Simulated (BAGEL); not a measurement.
**CH3O (SMILES C[O]): levels of theory compared**

We compute a comparison of 5 runs (UHF/STO-3G, UHF/3-21G, UHF/6-31+G*, UHF/def2-SVP, UHF/6-311G**) of CH3O. 

The calculation is run with BAGEL 1.2.2.

6 further runs of the same task are left out: 4 that didn't finish, 2 set aside as unsound or not needed.

## 1. The molecule

CH3O has 5 atoms, charge 0, and is taken as a doublet. As SMILES, `C[O]`. The coordinates come from a PBE0-D4/def2-TZVP relaxation.

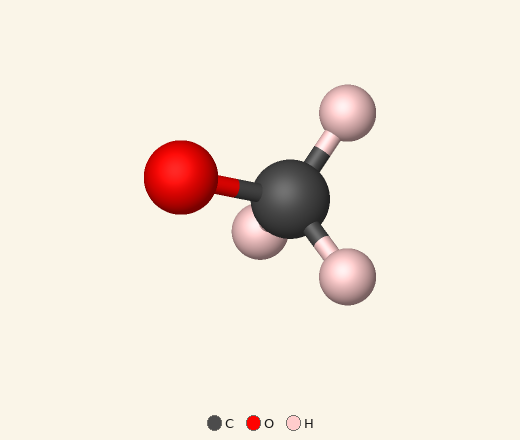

Viewed from a chosen angle; carbon dark grey, oxygen red, hydrogen pink.

## 2. The energy at UHF/STO-3G (density fitting with qzvpp-jkfit) (run 1)

Input file job.json:

```json
{ "bagel" : [

{
  "title" : "molecule",
  "basis" : "sto-3g",
  "df_basis" : "qzvpp-jkfit",
  "angstrom" : false,
  "geometry" : [
    { "atom" : "C", "xyz" : [ -0.00056692,  0.09807679,  0.02607822 ] },
    { "atom" : "O", "xyz" : [  1.85401030, -1.59360604, -0.47999044 ] },
    { "atom" : "H", "xyz" : [ -1.79278317, -0.96035882, -0.20427939 ] },
    { "atom" : "H", "xyz" : [ -0.07861261,  1.67146276, -1.32998925 ] },
    { "atom" : "H", "xyz" : [  0.01795240,  0.78461429,  1.98818086 ] }
  ]
},
{ "title" : "uhf", "nopen" : 1 },
{ "title" : "print", "file" : "orbitals.molden", "orbitals" : true }

]}
```

Command:

```bash
$ BAGEL_NUM_THREADS=1 BAGEL job.json > job.out
```

What it wrote:

```text
* using 1 threads per process

  ===============================================================
  ===============================================================

  *** Geometry ***

  { "atom" : "C", "xyz" : [     -0.000567,      0.098077,      0.026078 ] },
  { "atom" : "O", "xyz" : [      1.854010,     -1.593606,     -0.479990 ] },
  { "atom" : "H", "xyz" : [     -1.792783,     -0.960359,     -0.204279 ] },
  { "atom" : "H", "xyz" : [     -0.078613,      1.671463,     -1.329989 ] },
  { "atom" : "H", "xyz" : [      0.017952,      0.784614,      1.988181 ] },

  Number of auxiliary basis functions:      206

  Since a DF basis is specified, we compute 2- and 3-index integrals:
    o Being stored without compression. Storage requirement is 0.000 GB

  Number of basis functions:       13
  Number of electrons      :       17

    * METHOD: MOLECULE                             0.03

  *** Open-shell HF ***

  === Nuclear Repulsion ===
    34.5434278592

      * DIIS with orbital gradients will be used.

  === UHF iteration (sto-3g) ===
      0       -112.83259620          0.08376882           0.00
      1       -112.93785773          0.02666566           0.00
      2       -112.95142043          0.00842544           0.00
      3       -112.95305340          0.00315768           0.00
      4       -112.95339305          0.00027571           0.00
      5       -112.95340886          0.00013160           0.00
      6       -112.95341512          0.00006062           0.00
      7       -112.95341564          0.00002566           0.00
      8       -112.95341562          0.00000544           0.00
      9       -112.95341568          0.00000306           0.00
     10       -112.95341571          0.00000072           0.00
     11       -112.95341571          0.00000052           0.00
     12       -112.95341571          0.00000050           0.00
     13       -112.95341571          0.00000049           0.00
     14       -112.95341571          0.00000048           0.00
     15       -112.95341571          0.00000040           0.00
     16       -112.95341571          0.00000011           0.00
     17       -112.95341571          0.00000004           0.00
     18       -112.95341571          0.00000002           0.00
     19       -112.95341571          0.00000001           0.00
    * SCF iteration converged.

    * S^2 (UHF) is 0.7548

    * Permanent dipole moment:
           (    0.394438,    -0.292825,    -0.089764) a.u.

    * METHOD: UHF                                  0.07

    * METHOD: PRINT                                0.00

  ===============================================================
```

Run time: 0.24 s. Hardware: 1 thread of Arm Neoverse V1, shared host.

## 3. A single-point energy at UHF/3-21G (density fitting with qzvpp-jkfit) (run 2)

Input file job.json:

```json
{ "bagel": [

{
  "title": "molecule",
  "basis": "3-21g",
  "df_basis": "qzvpp-jkfit",
  "geometry": [
    { "atom": "C", "xyz": [    -0.00056692,     0.09807679,     0.02607822 ] },
    { "atom": "O", "xyz": [     1.85401030,    -1.59360604,    -0.47999044 ] },
    { "atom": "H", "xyz": [    -1.79278317,    -0.96035882,    -0.20427939 ] },
    { "atom": "H", "xyz": [    -0.07861261,     1.67146276,    -1.32998925 ] },
    { "atom": "H", "xyz": [     0.01795240,     0.78461429,     1.98818086 ] }
  ]
},

{
  "title": "uhf",
  "charge": 0,
  "nopen": 1
},

{
  "title": "print",
  "file": "orbitals.molden",
  "orbitals": true
}

]}
```

Command:

```bash
$ BAGEL_NUM_THREADS=1 BAGEL job.json > job.out
```

What it wrote:

```text
* using 1 threads per process

  ===============================================================
  ===============================================================

  *** Geometry ***

  { "atom" : "C", "xyz" : [     -0.000567,      0.098077,      0.026078 ] },
  { "atom" : "O", "xyz" : [      1.854010,     -1.593606,     -0.479990 ] },
  { "atom" : "H", "xyz" : [     -1.792783,     -0.960359,     -0.204279 ] },
  { "atom" : "H", "xyz" : [     -0.078613,      1.671463,     -1.329989 ] },
  { "atom" : "H", "xyz" : [      0.017952,      0.784614,      1.988181 ] },

  Number of auxiliary basis functions:      206

  Since a DF basis is specified, we compute 2- and 3-index integrals:
    o Being stored without compression. Storage requirement is 0.001 GB

  Number of basis functions:       24
  Number of electrons      :       17

    * METHOD: MOLECULE                             0.03

  *** Open-shell HF ***

  === Nuclear Repulsion ===
    34.5434278592

      * DIIS with orbital gradients will be used.

  === UHF iteration (3-21g) ===
      0       -113.63173956          0.08472191           0.00
      1       -113.73493418          0.05367101           0.00
      2       -113.77232243          0.02832259           0.00
      3       -113.78374282          0.00677913           0.00
      4       -113.78637427          0.00106194           0.00
      5       -113.78641904          0.00031595           0.00
      6       -113.78643452          0.00014168           0.00
      7       -113.78643884          0.00006791           0.00
      8       -113.78644014          0.00004702           0.00
      9       -113.78644067          0.00001389           0.00
     10       -113.78644072          0.00000418           0.00
     11       -113.78644075          0.00000241           0.00
     12       -113.78644076          0.00000136           0.00
     13       -113.78644076          0.00000076           0.00
     14       -113.78644076          0.00000056           0.00
     15       -113.78644076          0.00000054           0.00
     16       -113.78644076          0.00000053           0.00
     17       -113.78644076          0.00000051           0.00
     18       -113.78644076          0.00000043           0.00
     19       -113.78644077          0.00000034           0.00
     20       -113.78644077          0.00000027           0.00
     21       -113.78644077          0.00000011           0.00
     22       -113.78644077          0.00000004           0.00
     23       -113.78644077          0.00000002           0.00
     24       -113.78644077          0.00000001           0.00
    * SCF iteration converged.

    * S^2 (UHF) is 0.7563

    * Permanent dipole moment:
           (    0.658991,    -0.490938,    -0.150434) a.u.

    * METHOD: UHF                                  0.13

    * METHOD: PRINT                                0.00

  ===============================================================
```

It took 0.3 s on 1 thread of Arm Neoverse V1, shared host.

Run 3 isn't shown in full; the table further down has it.

## 4. The energy at UHF/def2-SVP (density fitting with qzvpp-jkfit) (run 4)

Input file calc.json:

```json
{ "bagel": [

{
  "title": "molecule",
  "basis": "svp",
  "df_basis": "qzvpp-jkfit",
  "angstrom": "false",
  "geometry": [
    { "atom": "C", "xyz": [    -0.00056692,     0.09807679,     0.02607822 ] },
    { "atom": "O", "xyz": [     1.85401030,    -1.59360604,    -0.47999044 ] },
    { "atom": "H", "xyz": [    -1.79278317,    -0.96035882,    -0.20427939 ] },
    { "atom": "H", "xyz": [    -0.07861261,     1.67146276,    -1.32998925 ] },
    { "atom": "H", "xyz": [     0.01795240,     0.78461429,     1.98818086 ] }
  ]
},

{ "title": "uhf", "nopen": 1 },

{ "title": "print", "file": "orbitals.molden", "orbitals": "true" }

]}
```

Command:

```bash
$ BAGEL_NUM_THREADS=1 BAGEL calc.json > calc.out
```

What it wrote:

```text
* using 1 threads per process

  ===============================================================
  ===============================================================

  *** Geometry ***

  { "atom" : "C", "xyz" : [     -0.000567,      0.098077,      0.026078 ] },
  { "atom" : "O", "xyz" : [      1.854010,     -1.593606,     -0.479990 ] },
  { "atom" : "H", "xyz" : [     -1.792783,     -0.960359,     -0.204279 ] },
  { "atom" : "H", "xyz" : [     -0.078613,      1.671463,     -1.329989 ] },
  { "atom" : "H", "xyz" : [      0.017952,      0.784614,      1.988181 ] },

  Number of auxiliary basis functions:      206

  Since a DF basis is specified, we compute 2- and 3-index integrals:
    o Being stored without compression. Storage requirement is 0.003 GB

  Number of basis functions:       43
  Number of electrons      :       17

    * METHOD: MOLECULE                             0.04

  *** Open-shell HF ***

  === Nuclear Repulsion ===
    34.5434278592

      * DIIS with orbital gradients will be used.

  === UHF iteration (svp) ===
      0       -114.14949500          0.05103024           0.01
      1       -114.26194870          0.03667635           0.01
      2       -114.30854622          0.01963307           0.01
      3       -114.32722157          0.00514556           0.01
      4       -114.33138649          0.00131004           0.01
      5       -114.33157871          0.00037308           0.01
      6       -114.33161092          0.00011300           0.01
      7       -114.33161625          0.00004143           0.01
      8       -114.33161773          0.00002788           0.01
      9       -114.33161834          0.00001323           0.01
[... 16 lines of this table left out ...]
     26       -114.33161845          0.00000001           0.01
     27       -114.33161845          0.00000001           0.01
     28       -114.33161845          0.00000001           0.01
     29       -114.33161845          0.00000001           0.01
    * SCF iteration converged.

    * S^2 (UHF) is 0.7578

    * Permanent dipole moment:
           (    0.603064,    -0.470166,    -0.143243) a.u.

    * METHOD: UHF                                  0.26

    * METHOD: PRINT                                0.01

  ===============================================================
```

Wall time 0.44 s (1 thread of Arm Neoverse V1, shared host).

## 5. A single-point energy at UHF/6-311G(d,p) (density fitting with qzvpp-jkfit) (run 5)

Input file input.json:

```json
{ "bagel": [

{
  "title": "molecule",
  "basis": "6-311gss.json",
  "df_basis": "qzvpp-jkfit",
  "geometry": [
    { "atom": "C", "xyz": [    -0.00056692,     0.09807679,     0.02607822 ] },
    { "atom": "O", "xyz": [     1.85401030,    -1.59360604,    -0.47999044 ] },
    { "atom": "H", "xyz": [    -1.79278317,    -0.96035882,    -0.20427939 ] },
    { "atom": "H", "xyz": [    -0.07861261,     1.67146276,    -1.32998925 ] },
    { "atom": "H", "xyz": [     0.01795240,     0.78461429,     1.98818086 ] }
  ]
},

{ "title": "uhf", "nopen": 1 },

{ "title": "print", "file": "orbitals.molden", "orbitals": true }

]}
```

The basis set 6-311G** is read from a file made from the Basis Set Exchange's data (not shown).

Command:

```bash
$ BAGEL_NUM_THREADS=1 BAGEL input.json > input.out
```

What it wrote:

```text
* using 1 threads per process

  ===============================================================
  ===============================================================

  *** Geometry ***

  { "atom" : "C", "xyz" : [     -0.000567,      0.098077,      0.026078 ] },
  { "atom" : "O", "xyz" : [      1.854010,     -1.593606,     -0.479990 ] },
  { "atom" : "H", "xyz" : [     -1.792783,     -0.960359,     -0.204279 ] },
  { "atom" : "H", "xyz" : [     -0.078613,      1.671463,     -1.329989 ] },
  { "atom" : "H", "xyz" : [      0.017952,      0.784614,      1.988181 ] },

  Number of auxiliary basis functions:      206

  Since a DF basis is specified, we compute 2- and 3-index integrals:
    o Being stored without compression. Storage requirement is 0.005 GB

  Number of basis functions:       54
  Number of electrons      :       17

    * METHOD: MOLECULE                             0.04

  *** Open-shell HF ***

  === Nuclear Repulsion ===
    34.5434278592

      * DIIS with orbital gradients will be used.

  === UHF iteration (6-311gss.json) ===
      0       -114.26473157          0.05942153           0.01
      1       -114.37720444          0.04221831           0.01
      2       -114.42574918          0.02478189           0.01
      3       -114.44732951          0.00563601           0.01
      4       -114.45195076          0.00156657           0.01
      5       -114.45223105          0.00043517           0.01
      6       -114.45227182          0.00012580           0.01
      7       -114.45227866          0.00004531           0.01
      8       -114.45228029          0.00003084           0.01
      9       -114.45228102          0.00001443           0.01
[... 23 lines of this table left out ...]
     33       -114.45228114          0.00000001           0.01
     34       -114.45228114          0.00000001           0.01
     35       -114.45228114          0.00000001           0.01
     36       -114.45228114          0.00000001           0.01
    * SCF iteration converged.

    * S^2 (UHF) is 0.7582

    * Permanent dipole moment:
           (    0.587672,    -0.460491,    -0.140202) a.u.

    * METHOD: UHF                                  0.41

    * METHOD: PRINT                                0.01

  ===============================================================
```

It took 0.58 s on 1 thread of Arm Neoverse V1, shared host.

## 6. All runs side by side

```
run                                                                level  energy (Eh)  dipole moment (D)   ⟨S²⟩  wall time
  1                        UHF/STO-3G (density fitting with qzvpp-jkfit)  -112.953416               1.27  0.755     0.24 s
  2                         UHF/3-21G (density fitting with qzvpp-jkfit)  -113.786441               2.12  0.756      0.3 s
  3  UHF/6-31+G* (density fitting with qzvpp-jkfit, spherical functions)  -114.422751               2.04  0.759     0.42 s
  4                      UHF/def2-SVP (density fitting with qzvpp-jkfit)  -114.331618               1.98  0.758     0.44 s
  5                      UHF/6-311G** (density fitting with qzvpp-jkfit)  -114.452281               1.93  0.758     0.58 s
```

## 7. Outcome

```
            quantity          value
 run 5: total energy  -114.45228 Eh
run 5: dipole moment         1.93 D
         run 5: ⟨S²⟩          0.758
```

**Reading.** The dipole moment (its size) runs from 1.27 D (UHF/STO-3G) to 2.12 D (UHF/3-21G). In run 1 the basis is minimal, so the values are rough. All runs together took 2 s, the longest 0.58 s.
